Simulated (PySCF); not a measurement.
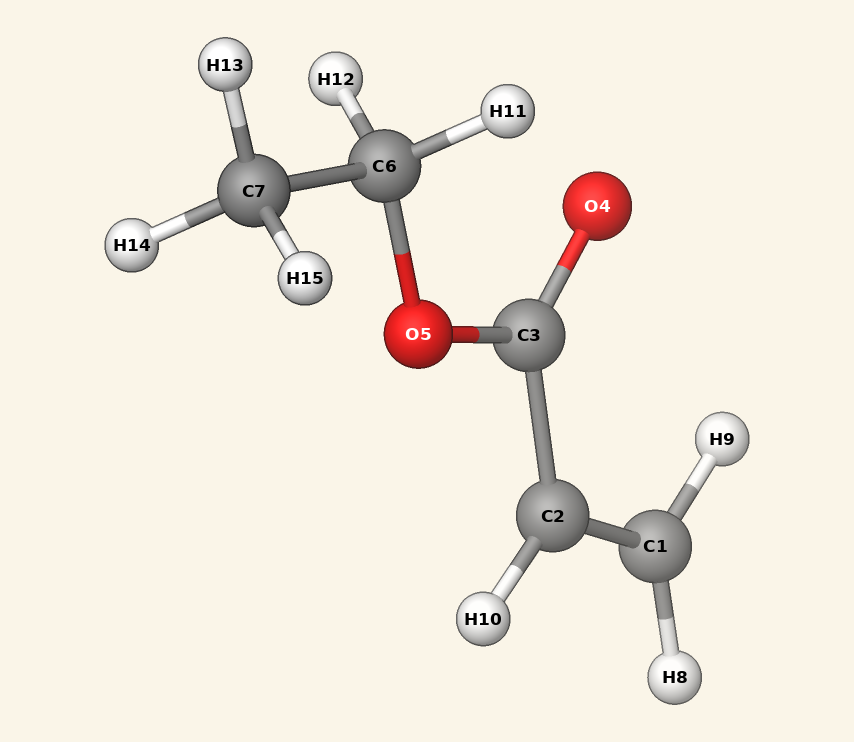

Computed geometry: PBE0-D3(BJ)/def2-TZVP optimisation. No frequency run is at hand to confirm it as a minimum. Method: GIAO ωB97X-D/pcSseg-2 NMR shielding, non-relativistic, gas phase (PySCF 2.14.0), and the same with a continuum solvent (IEF-PCM, Bondi radii x 1.2, gas-phase geometry).

How do dipole (D), HOMO–LUMO gap (eV), σ(O4) (ppm), σ(O5) (ppm), σ(H8) (ppm) change in chloroform (ε = 4.7)?

| medium | dipole (D) | HOMO–LUMO gap (eV) | σ(O4) (ppm) | σ(O5) (ppm) | σ(H8) (ppm) |
| --- | --- | --- | --- | --- | --- |
| gas phase | 1.77 | 10.44 | −65.9 | 113.8 | 25.46 |
| chloroform | 2.13 | 10.56 | −43.4 | 110.5 | 25.16 |

Cost: of two timed runs behind this (wB97X-D/pcSseg-2 NMR shielding; inputs of 15 atoms), the shorter took 77 s of wall time and the longer 78 s, on one thread of Arm Neoverse V1. The hosts were shared with other jobs, which can slow a run.
